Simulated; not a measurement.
Run report: CHClFGeN, frequency calculation

The run: frequency calculation of CHClFGeN. Method and program: PBE/def2-SVP, RKS.

The geometry was optimised with PBE/def2-SVP. Figures and captions count atoms from 1; the log counts them from 0 in places.

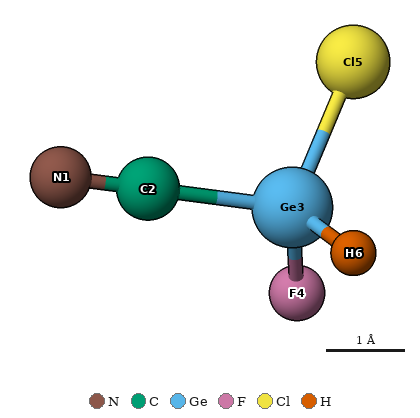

Figure 1. The structure as given in the input (ball-and-stick view, seen at a tilt; atoms are numbered from 1 in the order of the input). Sticks mark near contacts. Bond lengths as drawn: Cl–Ge 2.15 Å, C–Ge 1.93 Å, C–N 1.17 Å, F–Ge 1.74 Å and Ge–H 1.54 Å.

The input:
```yaml
crystal:
  periodic: [false, false, false]
  atoms:
    - {symbol: N, position_ang: [-1.050434, -2.335498, 0.026244]}
    - {symbol: C, position_ang: [-0.552839, -1.273395, 0.044024]}
    - {symbol: Ge, position_ang: [0.241185, 0.480791, 0.109698]}
    - {symbol: F, position_ang: [1.927557, 0.255971, -0.273545]}
    - {symbol: Cl, position_ang: [-0.645260, 1.665543, -1.443595]}
    - {symbol: H, position_ang: [0.121691, 1.142489, 1.490974]}
basis:
  gaussian:
    orbitals: def2-SVP
hamiltonian:
  xc: {name: PBE}
phonons:
  temperatures: {t_min: 298.15, t_max: 298.15, t_step: 1}
```

Run as:
```bash
dft run in.yaml --threads 1 --pin off --max-ram 3480MiB --events-out events.jsonl --progress --plain --runs-dir runs
```

Output:
```
Functional definition: PBE
  name "PBE"
  parameter kappa = 0.804
  parameter beta = 0.06672455060314922
  exchange = pbe_x(kappa = kappa, mu = beta*pi^2/3)
  correlation = pbe_c(beta = beta)
1082 factors; their error is unknown
mean field evaluation 1: about -74262.0383 eV, gradient 5.6e1 eV
mean field evaluation 2: about -74220.3079 eV, gradient 1.5e2 eV
mean field evaluation 4: about -74267.3164 eV, gradient 1.9e1 eV
mean field evaluation 8: about -74268.0499 eV, gradient 9.4e-2 eV
mean field evaluation 16: about -74267.9777 eV, gradient 5.3e-5 eV
mean field -74267.97769380 eV, -2729.2978396038 hartree, gradient 5.3e-5 eV, S^2 0.000000; 0 other end points of the search recorded, 0 dependent functions left out
the calculation of the forces begins
reference -74267.97772140 eV, -2729.2978406181 hartree; 36, 36 occupied and 61, 61 virtual orbitals, 1082 factors
these checks for a lower state are left out or cut short: stability, starts, cluster_reference, orbital_swaps, neighbouring_geometries, increment
1082 factors; their error is unknown
mean field -74267.97762761 eV, -2729.2978371715 hartree, gradient 1.6e-6 eV, S^2 0.000000; 0 other end points of the search recorded, 0 dependent functions left out
[... from here on the field's lines of each further geometry are left out, up to the last ...]
the calculation of the forces begins
reference -74267.97767605 eV, -2729.2978389516 hartree; 36, 36 occupied and 61, 61 virtual orbitals, 1082 factors
these checks for a lower state are left out or cut short: stability, starts, cluster_reference, orbital_swaps, neighbouring_geometries, increment
1082 factors; their error is unknown
mean field -74267.97765167 eV, -2729.2978380554 hartree, gradient 2.2e-6 eV, S^2 0.000000; 0 other end points of the search recorded, 0 dependent functions left out
the calculation of the forces begins
reference -74267.97767926 eV, -2729.2978390695 hartree; 36, 36 occupied and 61, 61 virtual orbitals, 1082 factors
Total energy: -74267.97772140 eV, -2729.2978406181 hartree
Atom 0 at    -1.050434    -2.335498     0.026244 Å, force    -0.000157     0.000074    -0.000033 eV/Å
Atom 1 at    -0.552839    -1.273395     0.044024 Å, force     0.000240     0.000236    -0.000106 eV/Å
Atom 2 at     0.241185     0.480791     0.109698 Å, force     0.000044    -0.000209     0.000895 eV/Å
Atom 3 at     1.927557     0.255971    -0.273545 Å, force     0.000043     0.000043     0.000036 eV/Å
Atom 4 at    -0.645260     1.665543    -1.443595 Å, force    -0.000209     0.000023    -0.000098 eV/Å
Atom 5 at     0.121691     1.142489     1.490974 Å, force     0.000038    -0.000167    -0.000694 eV/Å
Dipole moment:    -0.007376     0.482552     0.292527 e Å
Vibrations: 97.69 137.08 187.60 315.90 327.18 433.27 487.65 685.67 701.75 712.45 2157.14 2243.92 cm⁻¹, zero-point energy 0.526145 eV
```

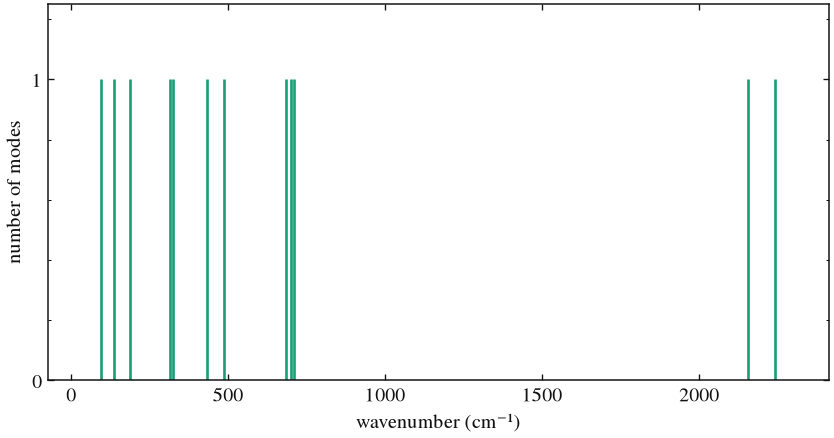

Figure 2. Harmonic vibrational wavenumbers from the force constants; neighbouring modes closer than 10 cm⁻¹ are counted in one stick. 12 modes from 98 to 2244 cm⁻¹, none imaginary.

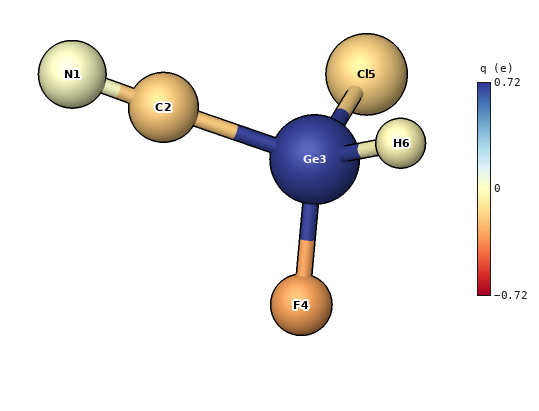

Figure 3. Mulliken charges, as the colour of each atom (ball-and-stick view, seen at a tilt; atoms are numbered from 1 in the order of the input; Mulliken charges depend strongly on the basis). By element: N +0.01, C −0.20, Ge +0.69, F −0.31, Cl −0.17 and H −0.02 e.

Summary:

- outcome: converged
- total energy: −2729.297841 hartree
- basis functions: 97
- largest force: 0.001 eV/Å
- zero-point energy: 0.019335 hartree
- dipole moment: 2.71 D
- wavenumbers, lowest and highest: 98 and 2244 cm⁻¹
- hardware: 1 thread of Arm Neoverse V2, 24 GiB of memory available, shared host
- wall time: 56 s
- peak memory: 0.13 GiB
